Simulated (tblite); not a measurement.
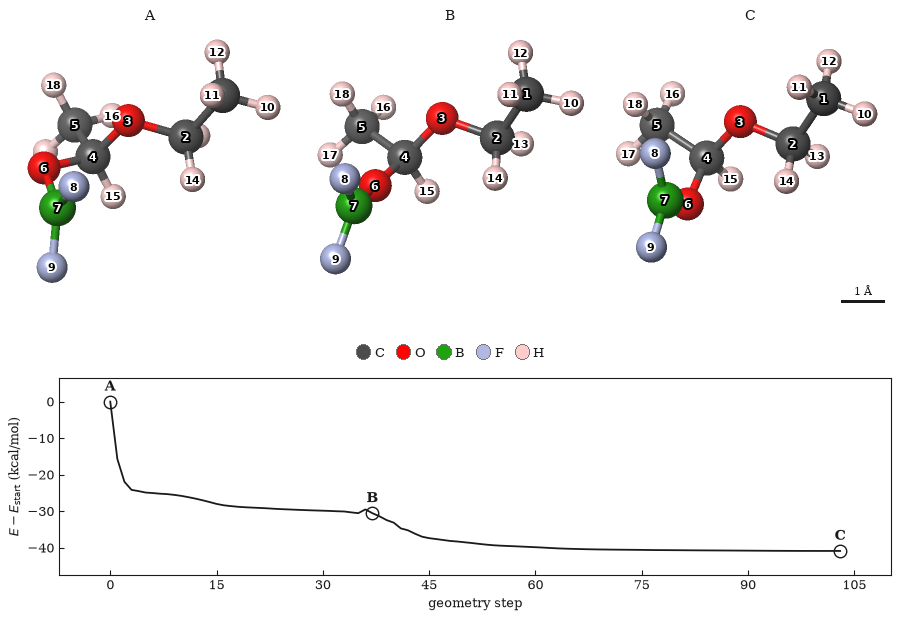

Frames of a relaxation of C$_{4}$H$_{9}$BF$_{2}$O$_{2}$, marked on the history of the run. The picture is a ball-and-stick view, seen from a free direction.

Method: GFN2-xTB geometry optimisation, gas phase in tblite 0.8.0. 

What happens along the run?

O6 moves most after the best rigid fit: 1.40 Å. Largest moves by element: O 1.40 Å, F 1.27 Å, H 1.09 Å, C 0.56 Å, B 0.37 Å. Some distances before and after: O6–B7 1.479 → 1.321 Å, B7–F8 1.448 → 1.324 Å, B7–F9 1.441 → 1.322 Å, O3–C4 1.415 → 1.378 Å. Among the angles between lasting bonds that change: C4–O6–B7 109.4° → 126.2°, O6–C4–H15 110.9° → 103.3°, O6–B7–F8 119.8° → 126.5°. Among other motions, groups turn about C4–O6 by about 120°, O6–B7 by about 90°, O3–C4 by about 70°. Over 103 geometry steps the energy falls by 40.9 kcal/mol. The run took 0.68 s on 1 thread of Arm Neoverse V1 (shared host). From step 0 to 37: O6 moves most (0.85 Å), energy −30.5 kcal/mol. From step 37 to 103: F8 moves most (0.96 Å), energy −10.3 kcal/mol.
